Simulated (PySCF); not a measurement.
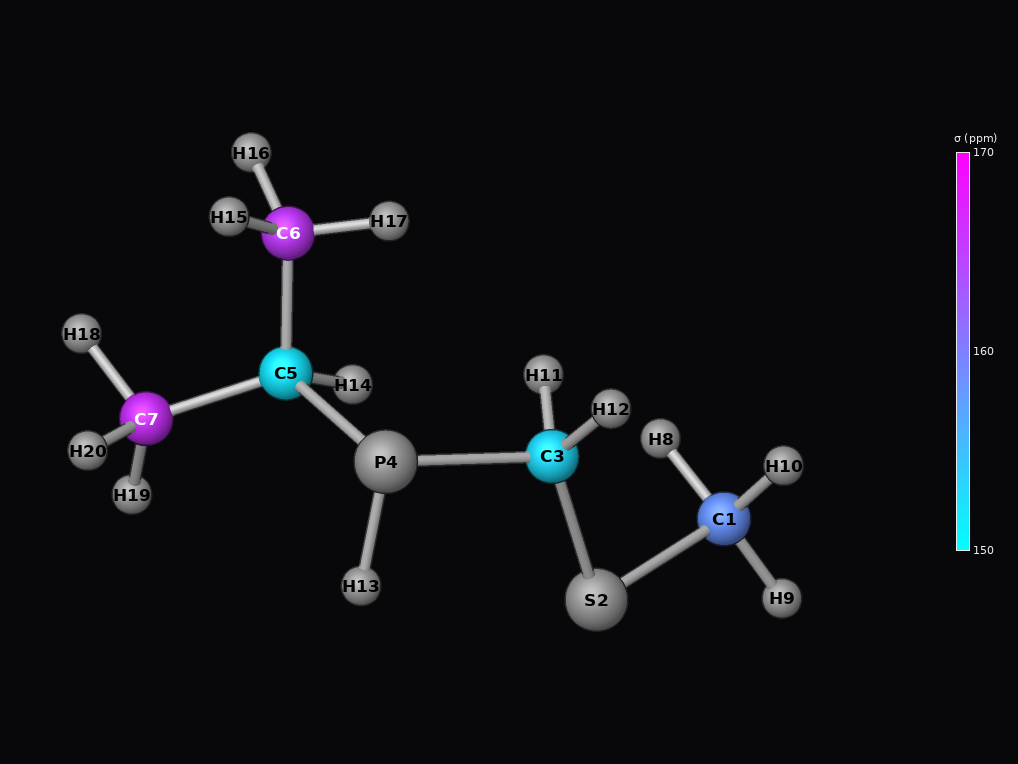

Atoms are coloured by their isotropic NMR shieldings (C only, the others grey). Geometry: a frame of a GFN2-xTB molecular-dynamics simulation, not a minimum. Level of theory: GIAO PBE0/pcSseg-1 NMR shielding, non-relativistic, gas phase (PySCF 2.14.0).

List the isotropic NMR shieldings of the C atoms.

```
atom  σ (ppm)
  C1    158.3
  C3    152.6
  C5    151.9
  C6    165.3
  C7    166.0
```

The PBE0/pcSseg-1 NMR shielding run behind this (20 atoms in its input) took 87 s on one thread (processor not recorded).
